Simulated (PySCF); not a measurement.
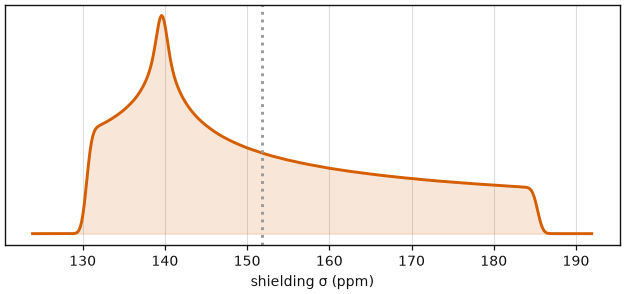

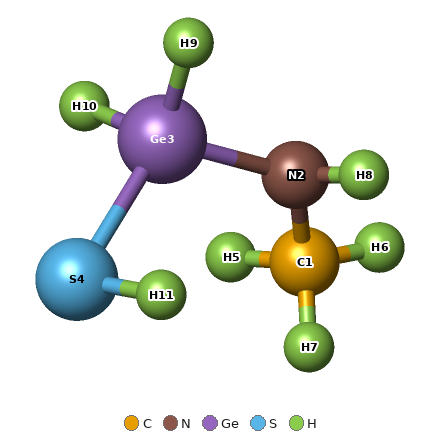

Static powder pattern (¹³C) from GIAO shielding tensors of CH₇GeNS, SMILES C[NH][GeH2][SH], singlet, PBE0/pcSseg-1, PySCF, at a GFN2-xTB geometry (no frequency check); absolute shielding, one fixed geometry of the isolated molecule without any motion, no dipolar terms. The dotted line is the isotropic value; skew is 3(σiso − σ22)/span.

The pattern belongs to C1. Give the principal values, span and skew.

C1: σ11, σ22, σ33 = 130, 140, 185 ppm, isotropic 152, span 55 ppm, skew 0.67.

Known limits of this run: the tight-binding geometry is rougher than a DFT one and adds to the error; relativity, spin-orbit coupling included, is left out, which matters for Ge nuclei and their neighbours; one conformer of a flexible molecule.

A run of the PBE0/pcSseg-1 NMR shielding calculation behind this (11 atoms in its input) took 9.8 s of wall time on one thread of Arm Neoverse V2, with a peak memory of 0.77 GiB. The host was shared with other jobs.
